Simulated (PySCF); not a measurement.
Pd³⁺: atomic calculation

- system: Pd³⁺, configuration 1s2 2s2 2p6 3s2 3p6 3d10 4s2 4p6 4d7, multiplicity 4.
- method: unrestricted B3LYP, aug-cc-pwCVTZ-PP with ECP28, scalar-relativistic core potential (PySCF)

The input:
```python
from pyscf import gto, scf, dft, mp, cc
mol = gto.M(atom="Pd 0 0 0", charge=3, spin=3, symmetry="D2h",
            basis="aug-cc-pwCVTZ-PP",
            ecp="aug-cc-pwCVTZ-PP")
mf = dft.UKS(mol, xc="B3LYP")
mf.irrep_nelec = {'Ag': (3, 2), 'B1g': (1, 1), 'B2g': (1, 0), 'B3g': (1, 0), 'B1u': (1, 1), 'B2u': (1, 1), 'B3u': (1, 1)}
mf.kernel()
```

The script is an equivalent of what the driver set up; the driver started from orbitals of its own, so the log can be shorter than this script's would be, and it computed the properties (radii, ⟨L²⟩, response) afterwards. It held the occupations shell by shell, which the script's counts by irreducible representation don't always enforce.

Log (extracts):
```
damping factor = 0
level_shift factor = 0
DIIS = <class 'pyscf.scf.diis.CDIIS'>
diis_start_cycle = 1
diis_space = 10
diis_damp = 0
SCF conv_tol = 1e-09
SCF conv_tol_grad = None
number electrons alpha = 9  beta = 6
XC functionals = B3LYP
    P. J. Stephens, F. J. Devlin, C. F. Chabalowski, and M. J. Frisch.,  J. Phys. Chem. 98, 11623 (1994)
cycle= 1 E= -125.243090730607  delta_E= -0.00556  |g|= 0.0179  |ddm|= 0.208
cycle= 2 E= -125.243142774932  delta_E= -5.2e-05  |g|= 0.0105  |ddm|= 0.0121
cycle= 3 E= -125.243164743578  delta_E= -2.2e-05  |g|= 0.00134  |ddm|= 0.00457
cycle= 4 E= -125.243165121036  delta_E= -3.77e-07  |g|= 5.81e-05  |ddm|= 0.000573
cycle= 5 E= -125.243165122007  delta_E= -9.71e-10  |g|= 4.89e-06  |ddm|= 3.18e-05
converged SCF energy = -125.243165122007  <S^2> = 3.7514298  2S+1 = 4.0007148
```

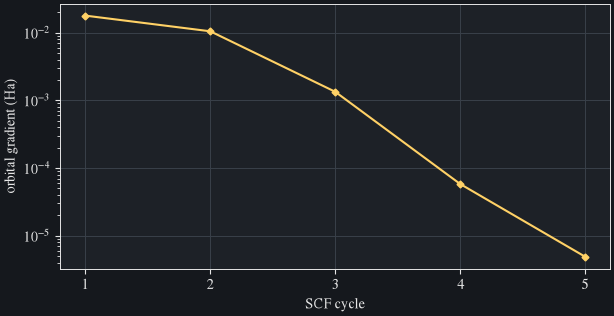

**Figure 1.** Convergence: orbital gradient against the SCF cycle. The residual falls at every step. It goes from 0.018 to 4.9×10⁻⁶ in 5 steps.

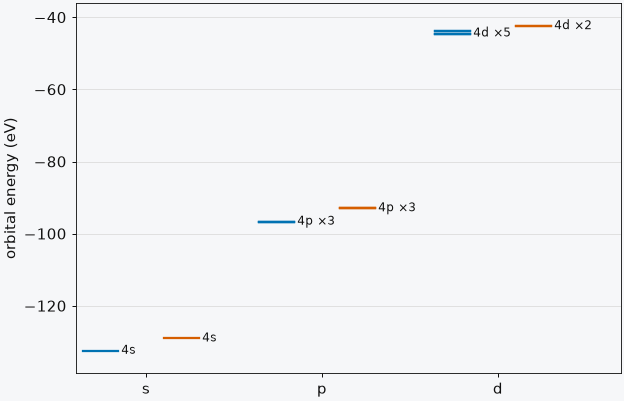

**Figure 2.** Orbital energies of the mean field, from the top down to −132.5 eV, by angular momentum, α spin at the left of each column and β at the right; ×n counts the orbitals under one label. The highest filled orbital is 4d β at −42.3 eV, the lowest empty one d β at −37.9 eV.

Summary:

| quantity | value |
| --- | --- |
| outcome | converged |
| total energy (valence electrons, under a core potential) | −125.243165 hartree |
| ⟨S²⟩ | 3.751 |
| ⟨L²⟩ | 12.01 |
| SCF iterations | 5 |
| hardware | 1 CPU thread, shared host |
| CPU time | 2.1 s (integrals apart) |
